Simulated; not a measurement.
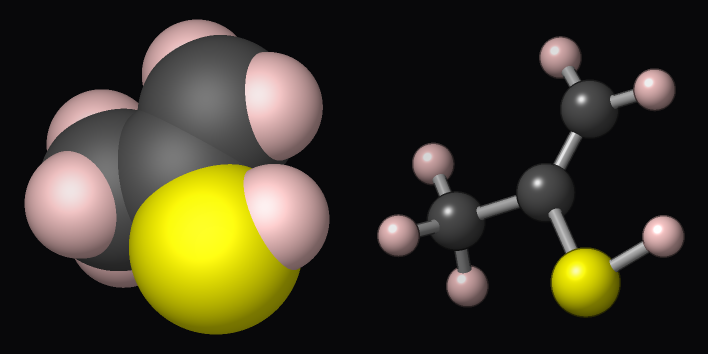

The same structure drawn twice, from different directions. Colours: hydrogen pink, carbon dark grey, sulfur yellow.

Which formula does it have?

C₃H₆S, 10 atoms: 3 carbon, 6 hydrogen and 1 sulfur.

Count the bonded pairs by element.

5 C–H, 2 C–C, 1 S–H, 1 C–S. Sticks follow a distance rule.

How many atoms are distinct by symmetry?

9: 1 H, 1 C, 1 C, 1 S, 1 C, 1 H, 1 H, 1 H, 2 H.

Which point group does it belong to?

Cs.

More results for the same structure follow; atom numbers are the same in all pictures, views and colours differ. The computed structure is the end point of a PBE0-D4/def2-TZVP optimisation.

Thermal motion

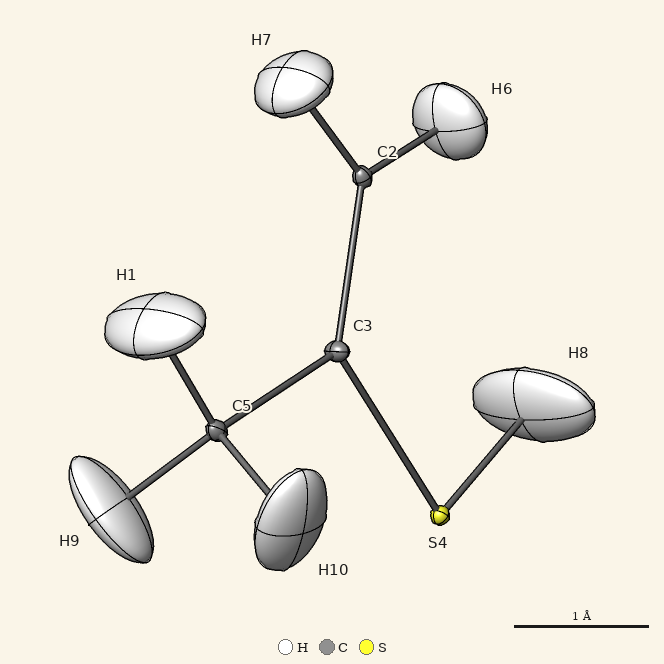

Displacement ellipsoids at the 50 % level, enlarged 1.5 times, from the internal vibrations of the free molecule (harmonic, no overall translation or rotation; no half-axis is drawn under 0.075 Å). Vibrations computed with RKS PBE0-D4/def2-TZVP. Temperature: 0 K (zero-point motion alone).

List U_eq and the three principal root-mean-square amplitudes for each kind of atom.

```tsv
atom	U_eq (Å²)	rms amplitudes (Å)
H1	0.0206	0.081, 0.128, 0.197
C2	0.0011	0.027, 0.033, 0.039
C3	0.0015	0.034, 0.036, 0.047
S4	0.00035	0.012, 0.017, 0.024
C5	0.0011	0.021, 0.034, 0.043
H6	0.0148	0.077, 0.133, 0.145
H7	0.0145	0.079, 0.129, 0.144
H8	0.0291	0.079, 0.139, 0.248
H9, H10	0.0216	0.075, 0.130, 0.205
```

Vibrations

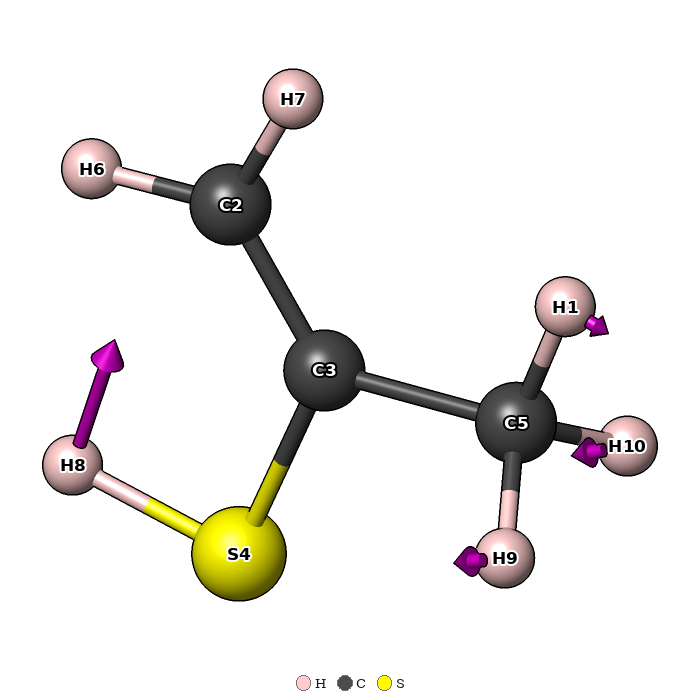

The arrows show one normal mode. Harmonic vibrations computed with RKS PBE0-D4/def2-TZVP at a stationary point of the same level.

What kind of motion is it?

Mostly C–S–H bending.

At what wavenumber does it lie?

892 cm⁻¹; it is mode 9 of 24 counted from the lowest.

Charges

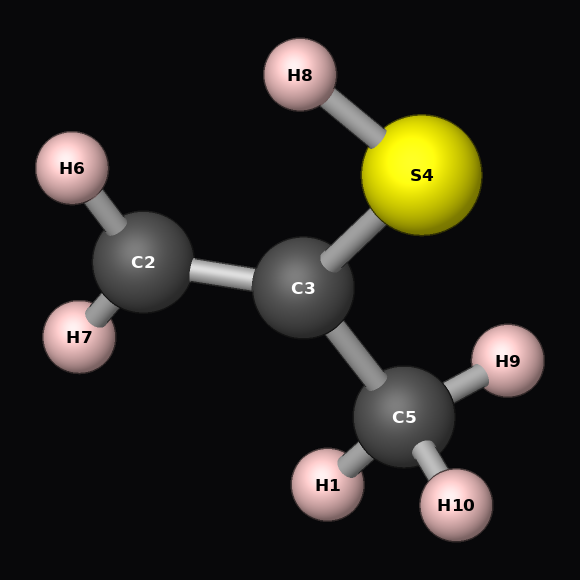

The questions are on Mulliken charges. Properties computed with RKS PBE0-D4/def2-TZVP.

Which atom carries the highest charge (most positive or least negative)?

H8 (0.15 e).

And the lowest?

C5 (−0.35 e).

Give the Mulliken charges atom by atom.

```
atom  value (e)
  H1       0.13
  C2      −0.34
  C3       0.07
  S4      −0.18
  C5      −0.35
  H6       0.12
  H7       0.12
  H8       0.15
  H9       0.14
 H10       0.14
```

Mulliken values depend strongly on the basis set and can even reverse the polarity of a bond.

Wall times with 10 atoms in the input: PBE0-D4/def2-TZVP, 30 s; PBE0-D4/def2-TZVP vibrational analysis, 85 s. They ran on 4 threads (processor not recorded). This isn't a like-for-like benchmark. The program was a development build.
